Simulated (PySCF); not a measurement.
**Run report: C2H8AlNO, NMR shielding calculation**

- system: C2H8AlNO
- method: GIAO PBE0/6-31G* NMR shielding, non-relativistic, gas phase (PySCF 2.14.0)

The run did not end well. The geometry comes from this level: GFN2-xTB.

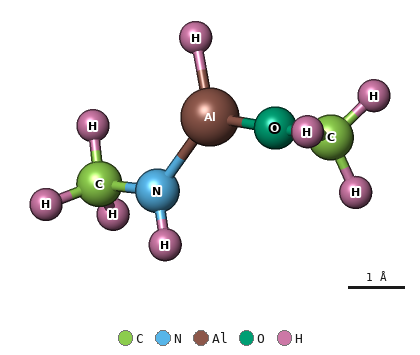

Fig. 1: The input geometry (ball-and-stick view, seen at a tilt). Sticks mark near contacts. Bond lengths as drawn: Al–H 1.51 Å, Al–N 1.79 Å, Al–O 1.65 Å, C–H 1.09 to 1.10 Å, C–N 1.46 Å, C–O 1.40 Å and H–N 1.02 Å.

Outcome

| quantity | value |
| --- | --- |
| outcome | not converged |
| total energy | −277.651540 hartree |
| HOMO | −101.53 eV |
| LUMO | −99.14 eV |
| dipole moment | 403.65 D |
| hardware | 1 CPU thread, shared host |
| wall time | 8.3 s |
| peak memory | 0.42 GiB |

Some settings of this run were drawn to be unusual or wrong; see grid = 0. The run did not converge. At least one of its steps failed, so the values that rest on that step are not results.

The input
```
{"job": {"kind": "nmr", "xc": "PBE0", "basis": "6-31G*", "pop": false, "grid": 0, "scf": {"diis": false, "max_cycle": 91}}, "charge": 0, "multiplicity": 1}
C     -2.673248    -0.387210    -0.487652
N     -1.221802    -0.494817    -0.518110
Al    -0.053078     0.510156     0.389877
O      1.583458     0.346765     0.313542
C      2.971415     0.204707     0.248678
H     -2.946122     0.428615     0.181170
H     -3.083474    -0.168513    -1.478945
H     -3.140655    -1.305596    -0.117093
H     -0.931448    -1.242300    -1.141412
H     -0.543123     1.607013     1.312380
H      3.451062     1.179981     0.360753
H      3.263866    -0.223795    -0.713110
H      3.318759    -0.454520     1.048451
```

The first line tells a small driver script what to run in PySCF; the rest is the geometry in Å.

Command:
```bash
OMP_NUM_THREADS=1 python <driver script> task.json out
```

What the program printed
```
final grid: 10904 points
cycle   1  E = -453.0180360140  dE =  3.248e-01  |g| = 7.880e-01  |ddm| = 3.048e+00
cycle   2  E = -452.8030267580  dE =  2.150e-01  |g| = 1.292e+00  |ddm| = 1.579e+00
cycle   3  E = -452.4763968679  dE =  3.266e-01  |g| = 1.853e+00  |ddm| = 2.099e+00
cycle   4  E = -449.9125453202  dE =  2.564e+00  |g| = 3.405e+00  |ddm| = 4.534e+00
cycle   5  E = -444.6692381487  dE =  5.243e+00  |g| = 4.982e+00  |ddm| = 6.292e+00
cycle   6  E = -398.3485525979  dE =  4.632e+01  |g| = 6.728e+00  |ddm| = 3.050e+01
cycle   7  E = -341.0366335892  dE =  5.731e+01  |g| = 1.154e+01  |ddm| = 3.535e+01
cycle   8  E = -292.6531909900  dE =  4.838e+01  |g| = 1.190e+01  |ddm| = 2.380e+01
cycle   9  E = -276.4821948522  dE =  1.617e+01  |g| = 1.303e+01  |ddm| = 2.833e+01
cycle  10  E = -274.2409875265  dE =  2.241e+00  |g| = 1.220e+01  |ddm| = 2.920e+01
[... 71 cycles left out ...]
cycle  82  E = -274.0371765024  dE =  3.614e+00  |g| = 1.228e+01  |ddm| = 2.907e+01
cycle  83  E = -277.6515399920  dE = -3.614e+00  |g| = 1.224e+01  |ddm| = 2.907e+01
cycle  84  E = -274.0371765024  dE =  3.614e+00  |g| = 1.228e+01  |ddm| = 2.907e+01
cycle  85  E = -277.6515399920  dE = -3.614e+00  |g| = 1.224e+01  |ddm| = 2.907e+01
cycle  86  E = -274.0371765024  dE =  3.614e+00  |g| = 1.228e+01  |ddm| = 2.907e+01
cycle  87  E = -277.6515399920  dE = -3.614e+00  |g| = 1.224e+01  |ddm| = 2.907e+01
cycle  88  E = -274.0371765024  dE =  3.614e+00  |g| = 1.228e+01  |ddm| = 2.907e+01
cycle  89  E = -277.6515399920  dE = -3.614e+00  |g| = 1.224e+01  |ddm| = 2.907e+01
cycle  90  E = -274.0371765024  dE =  3.614e+00  |g| = 1.228e+01  |ddm| = 2.907e+01
cycle  91  E = -277.6515399920  dE = -3.614e+00  |g| = 1.224e+01  |ddm| = 2.907e+01
SCF not converged, last energy = -277.6515399920
```

Hardware used: one thread of Intel Xeon at 2.7 GHz. The machine was shared with other jobs.
